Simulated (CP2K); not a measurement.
# Core excitations of trifluoromethylacetylene at the F K edge

The F K edge of one free molecule of trifluoromethylacetylene (C₃HF₃), computed by linear-response time-dependent DFT in CP2K (PBE with 45 % exact exchange, aug-cc-pVDZ basis) at a relaxed geometry; the core level is corrected by the GW2X method. Each line is drawn as a Gaussian of 0.6 eV full width. The dashed line marks the ionisation threshold.

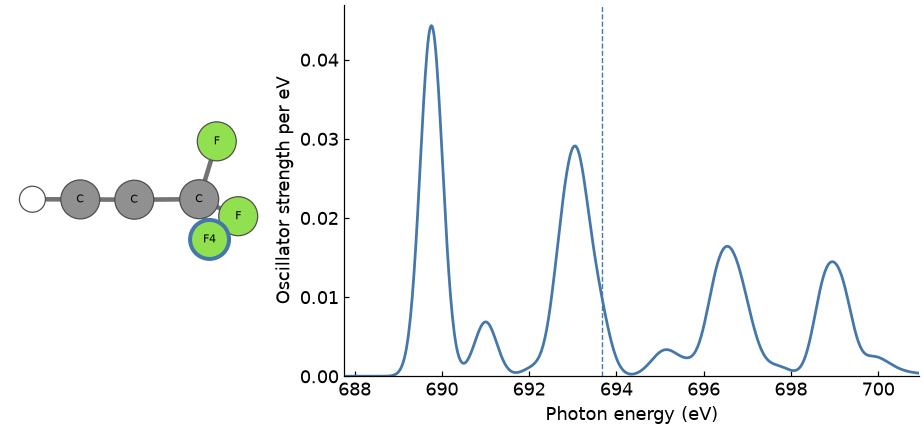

The first maximum lies at 689.8 eV, 3.9 eV below the threshold at 693.7 eV. F4 stands for three atoms with the same bonds; the curves are for one atom. Vibrations and relativity are left out; lines and thresholds can be off by up to about 3 eV. Lines above the threshold stand for a continuum and depend on the basis set.

Cost of the run (CP2K, core-level spectrum, PBEh(45%), all-electron, C3HF3, 7 atoms, basis aug-cc-pVDZ): 17 s of wall time on 2 threads of Arm Neoverse V1, shared host.
